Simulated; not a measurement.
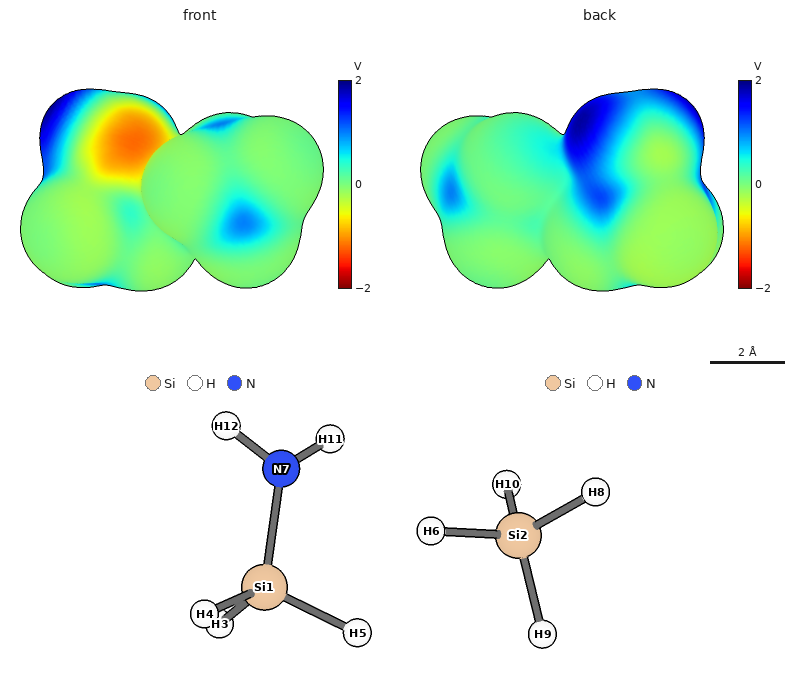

Figure 1: H5NSi···SiH4. The molecular electrostatic potential painted on the density surface at 0.002 e/bohr³, seen from the front and from behind; the colour scale runs from red (negative) to blue (positive). The bare structure is drawn below in the same view.

The product side of a reaction path; geometry: PBE0-D4/def2-TZVP.

Level of theory: RKS PBE0-D4/def2-TZVPP.

Input

```
crystal:
  periodic: [false, false, false]
  atoms:
    - {symbol: Si, position_ang: [-1.466689, 1.052622, -0.412202]}
    - {symbol: Si, position_ang: [1.242264, -1.761866, 0.913605]}
    - {symbol: H, position_ang: [-2.557274, 1.299543, -1.402544]}
    - {symbol: H, position_ang: [-1.821156, 1.781312, 0.832832]}
    - {symbol: H, position_ang: [-1.427781, -0.412352, -0.160722]}
    - {symbol: H, position_ang: [0.997924, -0.525860, 1.695084]}
    - {symbol: N, position_ang: [0.109139, 1.548214, -0.886941]}
    - {symbol: H, position_ang: [2.473262, -2.430157, 1.410629]}
    - {symbol: H, position_ang: [0.092208, -2.689250, 1.061765]}
    - {symbol: H, position_ang: [1.421483, -1.426599, -0.521928]}
    - {symbol: H, position_ang: [0.601483, 1.035674, -1.600655]}
    - {symbol: H, position_ang: [0.335339, 2.528618, -0.928922]}
basis:
  gaussian: {orbitals: def2-TZVPP}
hamiltonian: {xc: pbe0, dispersion: d4}
output: {orbitals: {seedname: orbitals}}
```

Command:

```sh
dft run in.yaml --threads 4 --pin off --events-out ev --progress --plain --max-ram 9574MiB
```

Describe the electrostatic potential map.

The most negative region (about −1.1 V, or −25 kcal/mol for a unit charge) lies over N7, the most positive (about +1.8 V, or +42 kcal/mol for a unit charge) over H11 and H12. N7 is a likely acceptor of a hydrogen bond.

Timing: a run of the PBE0-D4/def2-TZVPP calculation behind this (12 atoms in its input) took 2.2 s of wall time on 4 threads of Arm Neoverse V1. The host was shared with other jobs. The program was a development build.
